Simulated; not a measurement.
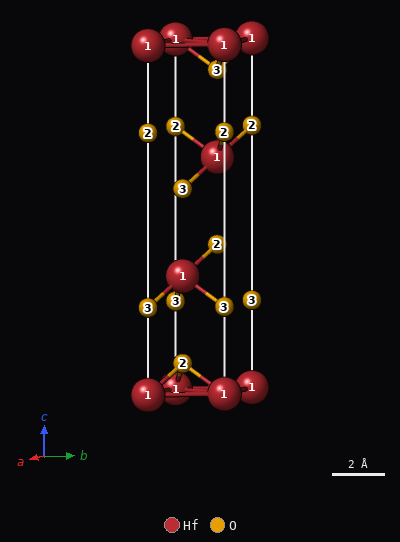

Fig. 1: The structure (ball-and-stick view of the cell 3 times as large as that of the calculation, set on its symmetry axes, seen at an oblique angle; atoms are numbered from 1 in the order of the input).

## HfO2: single-point calculation

HfO2 (R-3m, 3 atoms in the cell), computed with DFT PBE, scalar-relativistic, plane waves, PAW, no spin polarisation.

The structure was made by swapping elements on the sites of another compound; it need not be a known phase. It belongs to a series of runs on one base structure; here: cadmium chloride type (R-3m, No. 166). Figures and captions count atoms from 1; the log counts them from 0 in places.

Input:
```yaml
crystal:
  lattice:
    - [1.4919847344, 0.861397788, 4.5061755668]
    - [-1.4919847344, 0.861397788, 4.5061755668]
    - [0.0, -1.7227955761, 4.5061755668]
  atoms:
    - { symbol: Hf, position: [0.0, 0.0, 0.0] }
    - { symbol: O, position: [0.75, 0.75, 0.75] }
    - { symbol: O, position: [0.25, 0.25, 0.25] }
basis:
  ecutwfc: 420
kpoints:
  mp_grid: { grid: [6, 6, 6] }
hamiltonian:
  xc: pbe
scf:
  occupations: { method: gaussian, width: 0.1 }
  lower_state_search: "off"
output:
  forces: true
  stress: true
  eigenvalues: true
```

Run on 1 thread of Intel Xeon @ 2.50GHz (Skylake/Cascade Lake), 192 GiB of memory available, shared host.

Command:
```bash
dft run input.yaml --threads 1 --pin off --max-ram 2560MiB --backend cpu --events-out ev --progress --plain --runs-dir out
```

The program's output:
```
basis.fft_grid_basis auto: the FFT boxes are laid along the combinations [[1, 0, -1], [0, 1, -1], [0, 0, 1]] of the cell's own vectors, 2.984, 2.984 and 4.824 Å long. The dense box has 20×20×36 points. Along the cell's own vectors, as sized, it would have 36×36×36, 3.24 times as many. Of the 12 symmetry operations that the crystal satisfies within crystal.symmetry.tolerance (time reversal apart; of a slab, those that keep its plane) the dense box along the cell's own vectors carries 12, and the one as laid loses 8 of those. basis.fft_grid_basis: typed keeps the cell's own vectors: state it where this run's energies or levels are differenced outside the engine with another run's, or held beside a run that keeps those vectors.
Engine: dft, x86_64-unknown-linux-gnu
Pseudopotentials: kind: paw
Pseudopotential: Hf, paw, valence charge 26, recommended cutoff 420 eV (normal), Hf.paw
Pseudopotential: O, paw, valence charge 6, recommended cutoff 420 eV (normal), O.paw
Functional definition: PBE
  parameter kappa = 0.804
  parameter beta = 0.06672455060314922
  exchange = pbe_x(kappa = kappa, mu = beta*pi^2/3)
  correlation = pbe_c(beta = beta)
Crystal: 3 atoms, lattice volume = 34.748 Å³
Basis set: ecut = 420 eV, 657 PW (Γ), FFT grids on a1−a3, a2−a3, a3, exchange–correlation on 40×40×72 points (8 copies of the dense FFT grid, shifted against one another)
Bands: 23, of which v1, the nominal top of the filled ones, is band 19 counted from 1 (18 counted from 0)
Symmetry: 12 space group operations
Space group: R-3m (ITA 166), of the structure as read, at distance tolerance 3.3e-5 Å
k-points: 32 of 216
Non-local potential: Hf, projectors of the file, l = 0: 3, l = 1: 2, l = 2: 2, l = 3: 3
Non-local potential: O, projectors of the file, l = 0: 2, l = 1: 2, l = 2: 1
PAW form: soft (Blöchl's): semilocal exchange-correlation on the pseudo side does not see the compensation charge
PAW one-centre angular grid: Hf, 590 points (default); XC on 64 Gauss nodes
PAW one-centre angular grid: O, 110 points (default); XC on 64 Gauss nodes
Initial density: superposition of atomic densities (neutral atoms: chi_scale 0, normalization atom), corrected by the library's trained network
Initial wavefunctions: pseudopotential atomic-orbital guess
Functional: x = pbe(κ = 0.804, μ = 0.2195149727645171), c = pbe(β = 0.06672455060314922)
SCF iter   1: F=—  HF=-16859.965464 eV  |F-HF|=—  |Δ(HF+E_count)|=         —  Δρ=5.96e-3  dr2=9.54e-3  ethr=1.77e-3  ⟨swp⟩=5.7  Hψ=2903  notcnv=0
preconditioner: auto → none  [insulator: Δε(μ)=3.134 eV  Ē_g=18.221 eV  σ=0.100 eV  W_gap=1.00  n_scr=14 (ndim 8)  ℏωp=37.8 eV  f_vac=0.113  D(μ)=0.00/eV (n_scr^D=0)  ε∞_Penn≈5.3]
SCF iter   2: F=—  HF=-16859.964191 eV  |F-HF|=—  |Δ(HF+E_count)|=   1.27e-3  Δρ=3.99e-3  dr2=5.01e-3  ethr=2.51e-5  ⟨swp⟩=2.0  Hψ=1473  notcnv=0
SCF iter   3: F=—  HF=-16859.963033 eV  |F-HF|=—  |Δ(HF+E_count)|=   1.16e-3  Δρ=1.14e-3  dr2=2.08e-4  ethr=1.32e-5  ⟨swp⟩=2.0  Hψ=1191  notcnv=0
SCF iter   4: F=—  HF=-16859.963114 eV  |F-HF|=—  |Δ(HF+E_count)|=   8.07e-5  Δρ=4.16e-4  dr2=1.79e-5  ethr=5.47e-7  ⟨swp⟩=2.3  Hψ=1083  notcnv=0
SCF iter   5: F=—  HF=-16859.963147 eV  |F-HF|=—  |Δ(HF+E_count)|=   3.32e-5  Δρ=4.98e-5  dr2=3.98e-7  ethr=4.70e-8  ⟨swp⟩=2.0  Hψ=1337  notcnv=0
SCF iter   6: F=-16859.963147 eV  HF=-16859.963147 eV  |F-HF|=1.48e-8  |Δ(HF+E_count)|=   3.17e-7  Δρ=5.47e-6  dr2=7.84e-9  ethr=2.63e-10  ⟨swp⟩=6.4  Hψ=3790  notcnv=0
SCF 1 converged in 6 iterations: F = -16859.963147 eV  dr2 = 7.84e-9
  greatest PAW one-centre occupation: 0.999 electrons in one spin orbital (limit 2), on the Hf atom at site 0 (counted from 0), in its partial waves of l = 0
SCF converged after 6 iterations
Free energy (F): -16859.963147 eV
Harris-Foulkes:  -16859.963147 eV  (|F-HF|=1.48e-8)
Internal energy: -16859.963147 eV  (E = F + TS)
E sigma→0 (E₀):  -16859.963147 eV
Fermi energy:    14.940768 eV
--- Per-component energies (eV) ---
  E_band       = -13.601525
  E_kinetic    = 781.192122
  E_local      = -6918.559835  (includes V_loc(G=0)·N_el)
  E_nonlocal   = -1145.465351
  E_hartree    = 3189.976214
  E_xc         = -450.404362
  E_vxc        = -458.183149  (∫ρ·V_xc dr)
  E_paw        = -7246.125231  (= ΣΔE_a)
  E_vpaw       = 1347.457006  (= ΣTr[D̂ρ^β])
  E_aug_tail   = 0.004901  (compensation charges beyond the density's cutoff)
  E_ewald      = -5070.581606
  E_smearing   = -0.000000  (= −TS)
  E_closure    = 0.000000  (closes the sum)
  Σ components = -16859.963147   (vs F -16859.963147, Δ=0.00e0)
--- Forces (eV/Å), atoms counted from 1 ---
  atom   1  Hf     0.00000000     0.00000000     0.00000000
  atom   2  O      0.00000000     0.00000000    -0.95965623
  atom   3  O      0.00000000    -0.00000000     0.95965623
  max |Σ_I F_I| component: 1.11e-16 eV/Å
--- Stress (GPa, compression-positive) ---
       47.012523       0.000000       0.000000
        0.000000      47.012523       0.000000
        0.000000       0.000000      -0.955231
  P = ⅓ Tr σ = 31.0233 GPa (310.233 kbar)
--- Band table (eV; the first three rows and the last of 32) ---
  k-point 0: bands = ["-46.5433", "-15.6110", "-14.8661", "-14.8661", "-4.4690", "-2.2097", "3.6706", "3.6765", "3.6765", "3.7920", "3.7920", "3.8164", "3.8375", "8.2369", "9.8489", "9.8489", "13.0515", "13.0515", "13.3481", "18.4807", "18.4807", "19.6926", "20.3596"]
  k-point 1: bands = ["-46.5173", "-15.5133", "-15.2924", "-14.9431", "-3.9482", "-2.5253", "3.6860", "3.6947", "3.6976", "3.7672", "3.7775", "3.7912", "3.8169", "8.8125", "9.9922", "10.1393", "11.7611", "12.6826", "13.2252", "18.1320", "19.2648", "19.9536", "21.3621"]
  k-point 2: bands = ["-46.4648", "-16.0590", "-15.2937", "-15.0936", "-3.5872", "-2.5024", "3.7141", "3.7152", "3.7329", "3.7413", "3.7694", "3.7878", "3.7975", "9.2082", "9.9806", "10.3458", "11.1783", "12.4838", "12.5352", "17.6298", "20.6819", "20.8791", "22.5665"]
  k-point 31: bands = ["-46.5432", "-15.6314", "-14.8664", "-14.8664", "-4.1120", "-2.6173", "3.6623", "3.6756", "3.6756", "3.7739", "3.7916", "3.7916", "3.8164", "9.7533", "9.9504", "9.9504", "11.3187", "12.8813", "12.8813", "18.5825", "18.5825", "19.3708", "22.0011"]
```

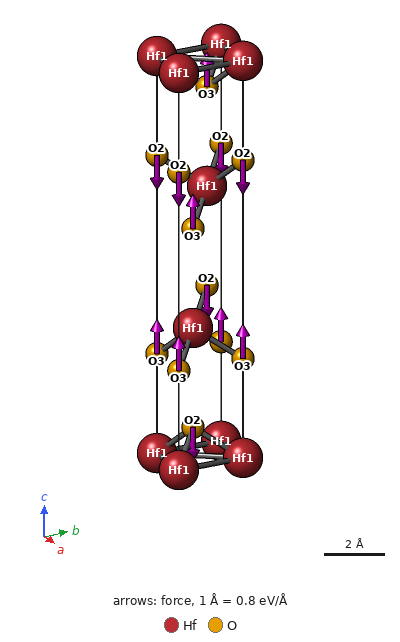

Fig. 2: Forces on the atoms as pink arrows (ball-and-stick view of the cell 3 times as large as that of the calculation, set on its symmetry axes, seen slightly off an axis; atoms are numbered from 1 in the order of the input). The largest act on O2, O3 (0.96 eV/Å). The geometry is not a stationary point of this energy.

Summary:

| quantity | value |
| --- | --- |
| outcome | converged |
| space group (tolerance 0.01 Å) | R-3m (166) |
| electrons treated | 38 |
| free energy | −16859.9631 eV |
| Fermi energy | 14.941 eV |
| gap on the k-point mesh | 3.19 eV |
| pressure | 31.02 GPa |
| largest force (length of the vector) | 0.960 eV/Å |
| wall time | 2.1 s |
| peak memory | 0.37 GiB |

Spin–orbit coupling is left out, which matters for Hf.
